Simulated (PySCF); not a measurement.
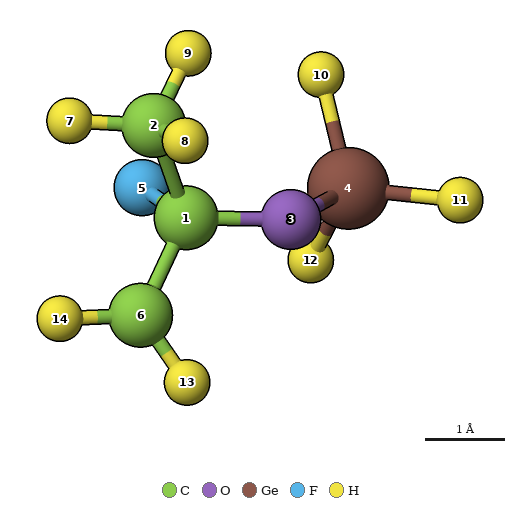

*The starting structure (ball-and-stick view, seen at a tilt; atoms are numbered from 1 in the order of the input). Sticks mark near contacts.*

Bond lengths as drawn: C–C 1.43 to 1.54 Å, C–F 1.49 Å, C–H 1.05 to 1.10 Å, C–O 1.35 Å, Ge–H 1.47 to 1.53 Å and Ge–O 1.79 Å.

Geometry relaxation, with input and output: C3H8FGeO

- system: C3H8FGeO, multiplicity 2
- method: PBE0-D3(BJ)/def2-SVP geometry optimisation, gas phase (PySCF 2.14.0)

The program's output:
```
step   0  E = -2370.08725301  max force = 0.052342
step   1  E = -2370.08941133  max force = 0.065935
step   2  E = -2370.09635550  max force = 0.012778
step   3  E = -2370.09763868  max force = 0.005447
step   4  E = -2370.09777498  max force = 0.001890
step   5  E = -2370.09779331  max force = 0.000594
step   6  E = -2370.09780327  max force = 0.000627
step   7  E = -2370.09780883  max force = 0.000664
step   8  E = -2370.09781943  max force = 0.000990
step   9  E = -2370.09782839  max force = 0.000682
step  10  E = -2370.09783976  max force = 0.000418
optimisation converged
```

Trajectory as extended XYZ (Å, eV, eV/Å), 11 frames, from step=0 to step=10:
```
14
Properties=species:S:1:pos:R:3:forces:R:3 step=0 energy=-64493.35914
C     0.0471   -0.5045   -0.1773   -2.6915   1.7759  -0.7203
C    -1.3914   -1.0218    0.0405    1.1530   0.8083   0.0145
O     0.4148    0.3343    0.8195    0.4817  -0.6194   0.4769
Ge    0.6168    2.0875    0.5364   -1.1759  -0.2910   0.1145
F    -0.0959    0.3628   -1.3806    0.2770  -0.6826   0.5091
C     0.9903   -1.5310   -0.4866   -0.1908  -0.4793  -0.4465
H    -1.6966   -1.5911   -0.8228   -0.3651  -0.3786  -0.4970
H    -1.3735   -1.6405    0.9230   -0.1735  -0.5237   0.5951
H    -2.0576   -0.1690    0.2157   -0.0383   0.0434  -0.0993
H    -0.7514    2.6298    0.1364   -0.1331   0.2479  -0.0496
H     0.9795    2.4884    1.9248    0.3196   0.4086   0.7308
H     1.6435    2.3317   -0.4863    0.9664   0.2968  -0.7987
H     1.9386   -1.4902   -0.0465    1.7028  -0.0260   0.6815
H     0.7291   -2.3009   -1.1819   -0.1321  -0.5802  -0.5111
14
Properties=species:S:1:pos:R:3:forces:R:3 step=1 energy=-64493.41787
C    -0.0465   -0.4575   -0.2877    1.1608  -2.7322   3.3905
C    -1.3444   -1.1165    0.1487   -0.2753  -0.0095  -0.1478
O     0.4181    0.3483    0.7530   -0.0524   0.5606  -0.1505
Ge    0.5741    2.1343    0.5119    0.0896  -0.0566   0.1905
F    -0.2682    0.2528   -1.3481   -0.7764   2.3120  -3.2134
C     1.0117   -1.4898   -0.5868   -0.2485   0.1213  -0.0556
H    -1.7308   -1.7601   -0.6583   -0.0104   0.0312   0.0716
H    -1.2027   -1.7213    1.0543    0.0727   0.0643  -0.0258
H    -2.0811   -0.3261    0.3581   -0.0443  -0.0300   0.0118
H    -0.7842    2.7586    0.1152    0.1184  -0.0820   0.0352
H     1.0194    2.6088    1.9139   -0.0686  -0.0645  -0.1809
H     1.6624    2.4425   -0.5429   -0.1158  -0.0422   0.0734
H     1.9889   -1.4189   -0.1157    0.0993  -0.0021   0.0515
H     0.7880   -2.2864   -1.2975    0.0508  -0.0704  -0.0504
14
Properties=species:S:1:pos:R:3:forces:R:3 step=2 energy=-64493.60683
C    -0.0369   -0.4720   -0.2749    0.3995  -0.2684   0.6076
C    -1.3520   -1.1172    0.1522   -0.0128   0.2994  -0.4045
O     0.4232    0.3558    0.7542   -0.2516  -0.1565  -0.6571
Ge    0.5773    2.1329    0.5192    0.0163   0.0492  -0.0826
F    -0.2861    0.3123   -1.4316    0.1192  -0.3608   0.6022
C     1.0190   -1.5018   -0.5793   -0.3957   0.4455  -0.1737
H    -1.7426   -1.7660   -0.6460    0.0158   0.0038   0.0246
H    -1.2052   -1.7116    1.0623    0.0796   0.0205   0.0207
H    -2.0896   -0.3262    0.3579    0.0204  -0.0224  -0.0006
H    -0.7800    2.7428    0.1339   -0.0094  -0.0047   0.0170
H     1.0258    2.6034    1.9082    0.0026  -0.0184   0.0191
H     1.6471    2.4385   -0.5437   -0.0123  -0.0128   0.0169
H     1.9946   -1.4212   -0.0998    0.0109   0.0071  -0.0053
H     0.8101   -2.3009   -1.2947    0.0176   0.0186   0.0156
14
Properties=species:S:1:pos:R:3:forces:R:3 step=3 energy=-64493.64175
C    -0.0265   -0.4914   -0.2319    0.1984   0.1843   0.1853
C    -1.3572   -1.1099    0.1496    0.0044   0.0540  -0.0396
O     0.4293    0.3503    0.7728   -0.1237  -0.2801  -0.1687
Ge    0.5715    2.1237    0.5076   -0.0006   0.0320  -0.0648
F    -0.2677    0.3056   -1.3739    0.0116  -0.1048  -0.0104
C     1.0238   -1.4958   -0.5779   -0.1388   0.1391   0.0152
H    -1.7413   -1.7446   -0.6619    0.0317  -0.0080   0.0148
H    -1.2290   -1.7135    1.0567   -0.0310  -0.0260   0.0362
H    -2.0851   -0.3098    0.3508    0.0323  -0.0055   0.0000
H    -0.7946    2.7196    0.1351   -0.0153   0.0110   0.0142
H     1.0346    2.6092    1.8859    0.0087  -0.0026   0.0281
H     1.6258    2.4169   -0.5713    0.0073   0.0035   0.0039
H     2.0050   -1.4168   -0.1087    0.0081  -0.0134  -0.0269
H     0.8159   -2.2749   -1.3147    0.0068   0.0167   0.0129
14
Properties=species:S:1:pos:R:3:forces:R:3 step=4 energy=-64493.64546
C    -0.0218   -0.4934   -0.2281    0.0952   0.0820   0.0972
C    -1.3541   -1.1052    0.1504   -0.0302  -0.0427   0.0082
O     0.4285    0.3475    0.7695   -0.0340  -0.0360  -0.0454
Ge    0.5661    2.1231    0.5052    0.0111   0.0163   0.0027
F    -0.2608    0.2878   -1.3802   -0.0081   0.0318  -0.0403
C     1.0241   -1.4935   -0.5737   -0.0124  -0.0528  -0.0154
H    -1.7306   -1.7464   -0.6586   -0.0025  -0.0114   0.0053
H    -1.2394   -1.7024    1.0651   -0.0141   0.0030   0.0016
H    -2.0785   -0.2999    0.3382   -0.0017   0.0058  -0.0030
H    -0.8044    2.7219    0.1505   -0.0026  -0.0065   0.0034
H     1.0395    2.5985    1.8854    0.0000   0.0017  -0.0009
H     1.6143    2.4231   -0.5776   -0.0026  -0.0033  -0.0013
H     2.0125   -1.4216   -0.1187   -0.0042   0.0196  -0.0042
H     0.8091   -2.2708   -1.3093    0.0063  -0.0077  -0.0077
14
Properties=species:S:1:pos:R:3:forces:R:3 step=5 energy=-64493.64596
C    -0.0192   -0.4937   -0.2264   -0.0061   0.0121   0.0278
C    -1.3543   -1.1049    0.1510   -0.0063  -0.0152   0.0008
O     0.4301    0.3471    0.7687   -0.0038  -0.0106  -0.0125
Ge    0.5659    2.1234    0.5050    0.0063   0.0079   0.0048
F    -0.2576    0.2864   -1.3811   -0.0103   0.0306  -0.0198
C     1.0236   -1.4960   -0.5737    0.0169  -0.0242   0.0184
H    -1.7292   -1.7493   -0.6563   -0.0005  -0.0043   0.0012
H    -1.2456   -1.6989    1.0685    0.0015   0.0082   0.0000
H    -2.0781   -0.2976    0.3331   -0.0065   0.0030  -0.0043
H    -0.8078    2.7196    0.1583   -0.0003  -0.0045   0.0014
H     1.0455    2.5982    1.8834   -0.0007  -0.0002  -0.0046
H     1.6083    2.4242   -0.5830   -0.0026  -0.0017  -0.0004
H     2.0118   -1.4155   -0.1200    0.0126  -0.0053  -0.0152
H     0.8112   -2.2743   -1.3093   -0.0001   0.0041   0.0022
14
Properties=species:S:1:pos:R:3:forces:R:3 step=6 energy=-64493.64623
C    -0.0173   -0.4934   -0.2243   -0.0322  -0.0157  -0.0122
C    -1.3545   -1.1044    0.1515    0.0141   0.0070  -0.0071
O     0.4316    0.3477    0.7687    0.0116   0.0058   0.0189
Ge    0.5652    2.1244    0.5048   -0.0014  -0.0022   0.0002
F    -0.2557    0.2871   -1.3807   -0.0008   0.0036   0.0026
C     1.0246   -1.4979   -0.5716   -0.0004  -0.0134   0.0069
H    -1.7266   -1.7531   -0.6537    0.0026   0.0005   0.0008
H    -1.2494   -1.6938    1.0723    0.0075   0.0061   0.0029
H    -2.0791   -0.2963    0.3271   -0.0017  -0.0015  -0.0053
H    -0.8117    2.7167    0.1649   -0.0001   0.0008   0.0000
H     1.0502    2.5999    1.8809    0.0005  -0.0007  -0.0024
H     1.6017    2.4255   -0.5885   -0.0006   0.0010   0.0002
H     2.0168   -1.4181   -0.1264    0.0039   0.0090  -0.0060
H     0.8088   -2.2755   -1.3068   -0.0029  -0.0004   0.0004
14
Properties=species:S:1:pos:R:3:forces:R:3 step=7 energy=-64493.64638
C    -0.0170   -0.4937   -0.2237   -0.0277  -0.0225  -0.0342
C    -1.3539   -1.1040    0.1523    0.0065   0.0096  -0.0030
O     0.4326    0.3477    0.7682    0.0154   0.0110   0.0202
Ge    0.5647    2.1248    0.5044   -0.0050  -0.0063  -0.0015
F    -0.2560    0.2864   -1.3812    0.0093  -0.0047   0.0160
C     1.0241   -1.4997   -0.5705   -0.0034   0.0047   0.0059
H    -1.7238   -1.7571   -0.6504    0.0018  -0.0002   0.0023
H    -1.2490   -1.6882    1.0763    0.0029   0.0022   0.0034
H    -2.0800   -0.2958    0.3222   -0.0002  -0.0035  -0.0030
H    -0.8140    2.7155    0.1694    0.0000   0.0022  -0.0010
H     1.0539    2.6000    1.8789    0.0013   0.0003   0.0005
H     1.5974    2.4266   -0.5921    0.0003   0.0016  -0.0008
H     2.0190   -1.4150   -0.1322    0.0019   0.0072  -0.0067
H     0.8066   -2.2788   -1.3037   -0.0031  -0.0014   0.0020
14
Properties=species:S:1:pos:R:3:forces:R:3 step=8 energy=-64493.64667
C    -0.0170   -0.4950   -0.2222   -0.0015  -0.0227  -0.0509
C    -1.3531   -1.1036    0.1561   -0.0033   0.0138   0.0005
O     0.4360    0.3476    0.7671    0.0127   0.0142   0.0201
Ge    0.5636    2.1249    0.5023   -0.0089  -0.0091  -0.0015
F    -0.2563    0.2841   -1.3814    0.0130  -0.0163   0.0270
C     1.0229   -1.5031   -0.5684   -0.0105   0.0256   0.0009
H    -1.7179   -1.7684   -0.6391   -0.0009  -0.0030   0.0030
H    -1.2486   -1.6740    1.0886   -0.0035  -0.0042   0.0014
H    -2.0828   -0.2958    0.3117    0.0024  -0.0028   0.0028
H    -0.8188    2.7128    0.1778    0.0008   0.0033  -0.0024
H     1.0621    2.6005    1.8732    0.0013   0.0016   0.0032
H     1.5879    2.4289   -0.6013    0.0012   0.0019  -0.0021
H     2.0258   -1.4029   -0.1518   -0.0013   0.0033  -0.0071
H     0.8008   -2.2874   -1.2946   -0.0013  -0.0057   0.0052
14
Properties=species:S:1:pos:R:3:forces:R:3 step=9 energy=-64493.64691
C    -0.0164   -0.4968   -0.2213    0.0130  -0.0135  -0.0351
C    -1.3518   -1.1028    0.1615   -0.0102   0.0077   0.0017
O     0.4403    0.3474    0.7656    0.0086   0.0077   0.0062
Ge    0.5621    2.1248    0.4997   -0.0080  -0.0063   0.0007
F    -0.2569    0.2807   -1.3811    0.0120  -0.0132   0.0204
C     1.0221   -1.5062   -0.5681   -0.0121   0.0315  -0.0025
H    -1.7139   -1.7787   -0.6256   -0.0025  -0.0028   0.0022
H    -1.2471   -1.6606    1.1016   -0.0060  -0.0079  -0.0002
H    -2.0838   -0.2949    0.3051    0.0045  -0.0007   0.0067
H    -0.8233    2.7095    0.1816    0.0007   0.0023  -0.0025
H     1.0660    2.6020    1.8681    0.0003   0.0017   0.0028
H     1.5803    2.4318   -0.6086    0.0011   0.0010  -0.0024
H     2.0332   -1.3892   -0.1764   -0.0012   0.0002  -0.0060
H     0.7938   -2.2983   -1.2839   -0.0002  -0.0077   0.0081
14
Properties=species:S:1:pos:R:3:forces:R:3 step=10 energy=-64493.64722
C    -0.0150   -0.4994   -0.2206    0.0203   0.0025   0.0037
C    -1.3494   -1.1016    0.1705   -0.0121  -0.0016   0.0001
O     0.4479    0.3470    0.7628    0.0017  -0.0043  -0.0122
Ge    0.5596    2.1246    0.4952   -0.0051   0.0014   0.0024
F    -0.2581    0.2760   -1.3804    0.0046  -0.0034   0.0013
C     1.0212   -1.5097   -0.5692   -0.0072   0.0215  -0.0071
H    -1.7111   -1.7897   -0.6061   -0.0032   0.0010  -0.0004
H    -1.2439   -1.6454    1.1187   -0.0043  -0.0088  -0.0023
H    -2.0827   -0.2929    0.3021    0.0043   0.0016   0.0098
H    -0.8295    2.7036    0.1820    0.0004   0.0002  -0.0014
H     1.0673    2.6054    1.8611   -0.0007   0.0010   0.0010
H     1.5718    2.4364   -0.6175    0.0004  -0.0006  -0.0016
H     2.0431   -1.3699   -0.2146    0.0002  -0.0015  -0.0035
H     0.7833   -2.3157   -1.2660    0.0006  -0.0090   0.0102
```

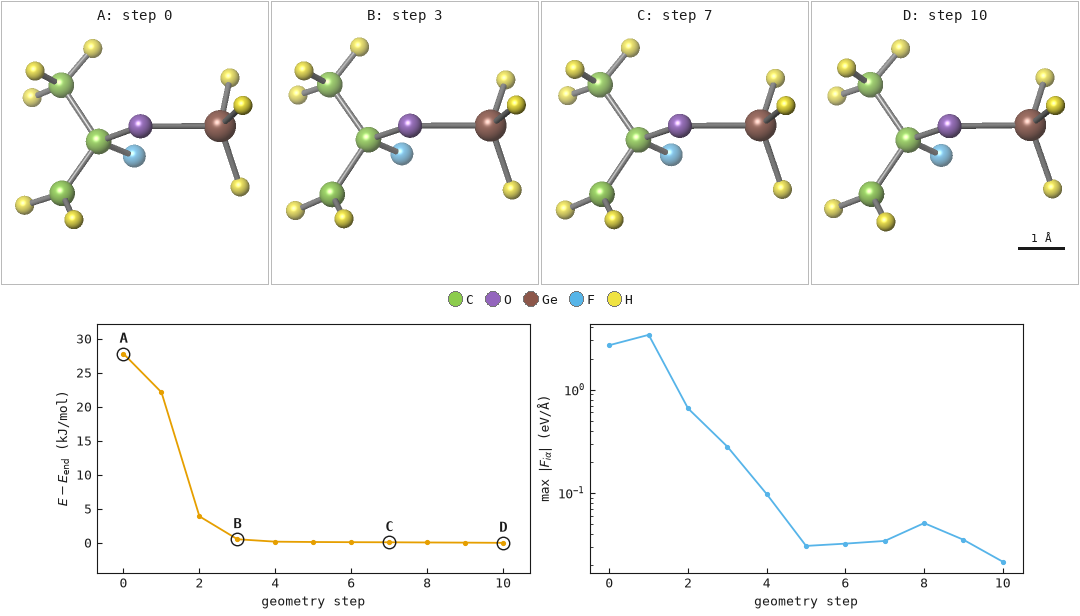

*Frames of the relaxation (ball-and-stick view, seen at a tilt) above the curves, on which the letters mark them (steps are counted from 0).*

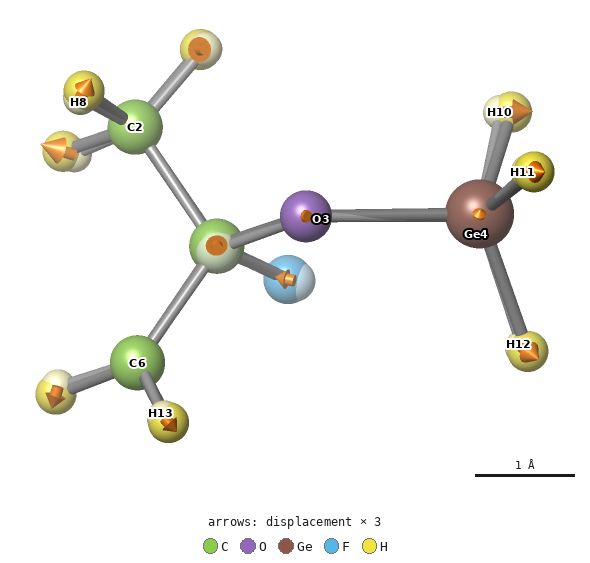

*Start (faint) and end (solid) with the displacements as orange arrows, magnified 3 times (ball-and-stick view, seen at a tilt). The two geometries are laid on each other by the best rigid fit.*

H7 moves most after the best rigid fit: 0.13 Å. By element the largest moves are H 0.13 Å, C 0.08 Å, F 0.07 Å, Ge 0.03 Å, O 0.03 Å. Among the contacts that change: C1–F5 1.490 → 1.416 Å, Ge4–H12 1.470 → 1.536 Å, C1–C6 1.428 → 1.489 Å, Ge4–H11 1.490 → 1.534 Å. Among the angles that change: O3–C1–C6 115.2° → 110.5°, H11–Ge4–H12 115.7° → 111.3°, O3–Ge4–H10 106.8° → 110.2°. After 10 geometry steps the energy has fallen by 27.8 kJ/mol. The largest force component goes from 2.7 to 0.021 eV/Å. (Atoms are counted from 1 in the order of the input.)

This output came from the following input.

Input:
```
{"job": {"xc": "PBE0", "basis": "def2-SVP", "d3": "d3bj", "grid": 2, "kind": "geom", "shake": 0.01}, "charge": 0, "multiplicity": 2}
C      0.047080    -0.504534    -0.177308
C     -1.391416    -1.021799     0.040536
O      0.414795     0.334329     0.819498
Ge     0.616838     2.087496     0.536418
F     -0.095849     0.362838    -1.380608
C      0.990320    -1.531007    -0.486644
H     -1.696548    -1.591132    -0.822758
H     -1.373476    -1.640507     0.923029
H     -2.057568    -0.168993     0.215687
H     -0.751403     2.629759     0.136438
H      0.979506     2.488413     1.924804
H      1.643536     2.331669    -0.486331
H      1.938640    -1.490206    -0.046476
H      0.729069    -2.300936    -1.181876
```

The first line tells a small driver script what to run in PySCF; the rest is the geometry in Å.

Command:
```bash
OMP_NUM_THREADS=1 python <driver script> task.json out
```

Summary:

```csv
quantity,value
outcome,converged
total energy,−2370.097840 hartree
⟨S²⟩,0.755
dipole moment,0.30 D
point group,C1
hardware,"1 CPU thread, shared host"
wall time,4.3 min
peak memory,0.82 GiB
```

Hardware: one thread of Intel Xeon Platinum 8259CL. The machine was shared with other jobs.
